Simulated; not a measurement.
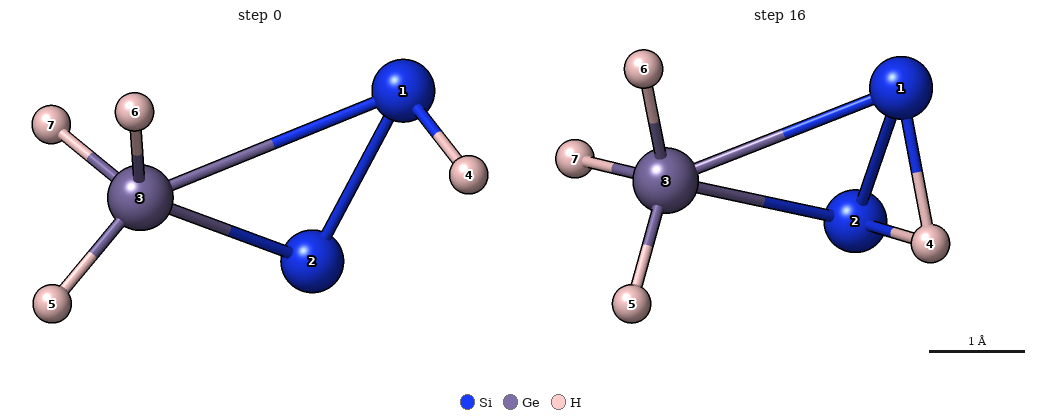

The structure of GeSi$_{2}$H$_{4}$ before (left) and after (right) a relaxation, at one scale.

Style: ball-and-stick. Shown from a free direction.

The calculation used an electronic-structure code, RKS PBE0-D4/def2-TZVP. Settings: force threshold 0.005 eV/Å; at most 200 steps.

Describe what moved and what it gained.

The atom that moves furthest after the best rigid fit is H4 (1.12 Å). Largest moves by element: H 1.12 Å, Si 0.65 Å, Ge 0.20 Å. Near-neighbour distances that change, for instance: Si2–H4 2.783 → 1.681 Å, Si1–Ge3 3.020 → 2.665 Å, Si1–H4 1.521 → 1.677 Å, Si2–Ge3 2.419 → 2.547 Å. Among the angles between lasting bonds that change: Si2–Si1–H4 92.0° → 48.9°, Si1–Si2–Ge3 80.0° → 67.7°, H5–Ge3–H7 99.9° → 110.5°. Among other motions, torsion angles change about Si2–Ge3 by about 35°. Over 14 accepted moves (16 points after the start) the energy falls by 78.8 kJ/mol. The largest force component goes from 0.7 to 0.0029 eV/Å. The line search rejected the trial steps at points 6, 10 of the run, counted from 0.

Run time: the PBE0-D4/def2-TZVP relaxation behind this (7 atoms in its input) needed 63 s (wall time) on 2 threads of Arm Neoverse V2. Launch command: `dft run in.yaml --threads 2 --pin off --events-out ev --progress --plain --max-ram 4352MiB`. The host was shared, and the program was a development build.
